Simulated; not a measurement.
## Electronic structure of C2H7BOSi in real space

The calculation's input:

```
crystal:
  periodic: [false, false, false]
  atoms:
    - { symbol: O, position_ang: [-1.4783, 0.2312, 1.1404] }
    - { symbol: C, position_ang: [-0.1719, 0.2522, 0.7865] }
    - { symbol: C, position_ang: [0.2343, -1.1271, 0.318] }
    - { symbol: B, position_ang: [0.7065, -0.8318, -1.2232] }
    - { symbol: Si, position_ang: [0.1216, 0.9994, -0.8736] }
    - { symbol: H, position_ang: [-1.7048, 1.1977, 1.4918] }
    - { symbol: H, position_ang: [0.5136, 0.6719, 1.5907] }
    - { symbol: H, position_ang: [-0.5115, -1.8615, 0.4015] }
    - { symbol: H, position_ang: [1.1715, -1.4553, 0.9268] }
    - { symbol: H, position_ang: [1.0334, -1.4653, -2.1158] }
    - { symbol: H, position_ang: [-1.1229, 1.3993, -1.5346] }
    - { symbol: H, position_ang: [1.2855, 1.9341, -0.8743] }
basis:
  gaussian: { orbitals: def2-SVP }
hamiltonian:
  xc: pbe
  dispersion: d4
relax:
  f_tol: 0.02
  max_steps: 50
output:
  orbitals: {}
```

Launched as:

```sh
dft run input.yaml --threads 2 --pin off --max-ram 3072MiB --backend cpu --events-out ev --progress --plain --runs-dir out
```

The fields are those of the relaxed geometry.

All numbers below come from RKS PBE-D4/def2-SVP.

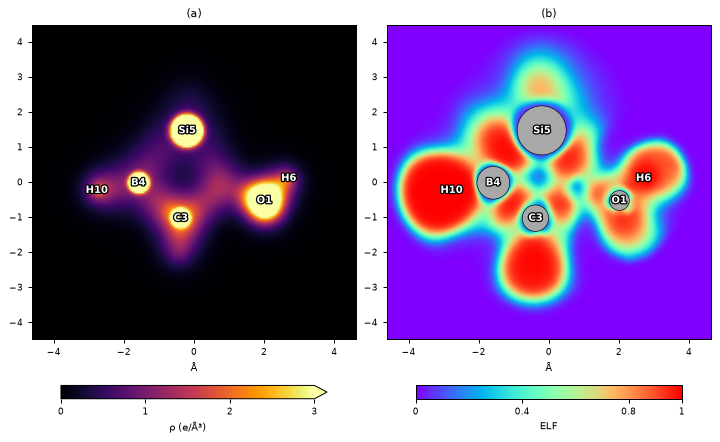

Figure 1. (a) electron density; (b) electron localisation function on the plane of atoms Si5, B4 and H10. Grey discs cover the atomic cores in the ELF map.

> Describe what can be read from this map.

- The section cuts through O, C, B, Si and H sites.
- C–B (1.57 Å): ρ is about 1.4 e/Å³ halfway; the ELF peaks at about 0.95 between the atoms (a shared electron pair).
- Si–B (2.03 Å): ρ is about 0.73 e/Å³ halfway; the ELF peaks at about 0.95 between the atoms (a covalent bond).
- O–H (0.97 Å): ρ is about 3.6 e/Å³ halfway; the ELF climbs to about 1 towards the hydrogen, as it does in any bond to H (a covalent bond by its length).
- The ELF also peaks beside O1, away from the bonds: lone-pair regions.

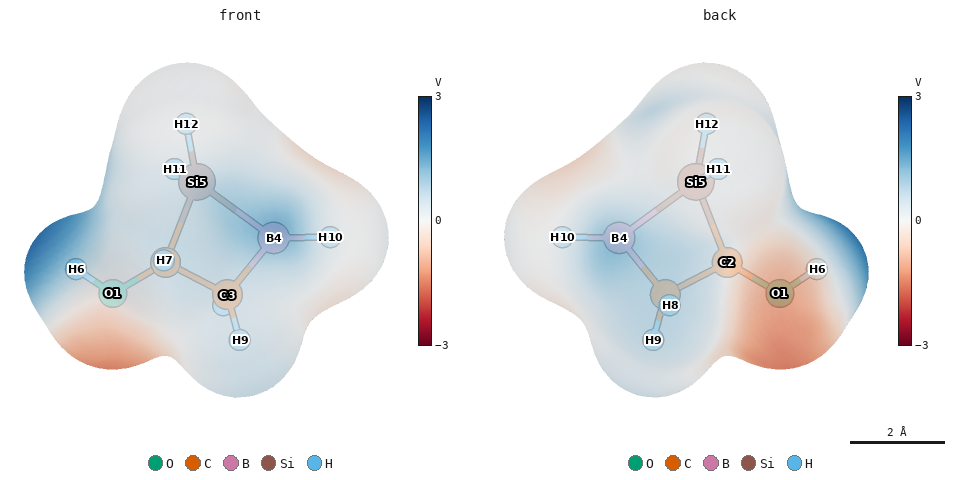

Figure 2. The molecular electrostatic potential painted on the density surface at 0.002 e/bohr³, seen from the front and from behind; the colour scale runs from red (negative) to blue (positive).

> Describe the electrostatic potential map.

The most negative region (about −1.5 V) lies over O1, the most positive (about +2.2 V) over H6. O1 is a likely acceptor of a hydrogen bond.

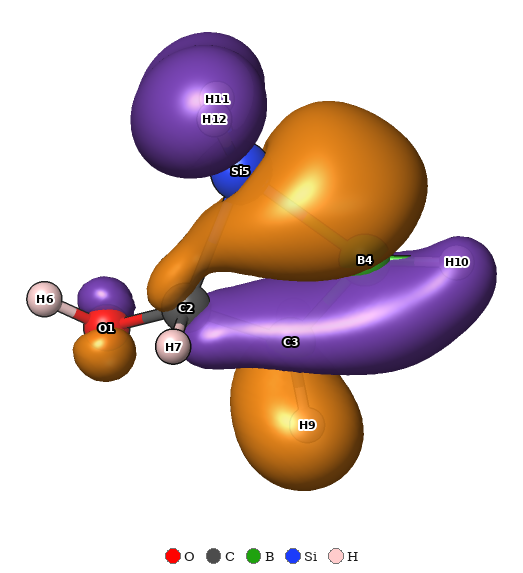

Figure 3. The HOMO−1 at ±0.08 Å⁻³ᐟ² (orange and purple are the two phases), seen at a tilt.

> What is the character of this orbital?

By Hirshfeld shares it lies mainly on Si5 (about 30 %), B4 (about 30 %), C3 (about 15 %) and H12 (about 5 %). Its energy is −6.38 eV.

The PBE-D4/def2-SVP relaxation behind this (12 atoms in its input) took 53 s of wall time on 2 threads of Arm Neoverse V1, with a peak memory of 0.15 GiB. The host was shared, and the program was a development build.
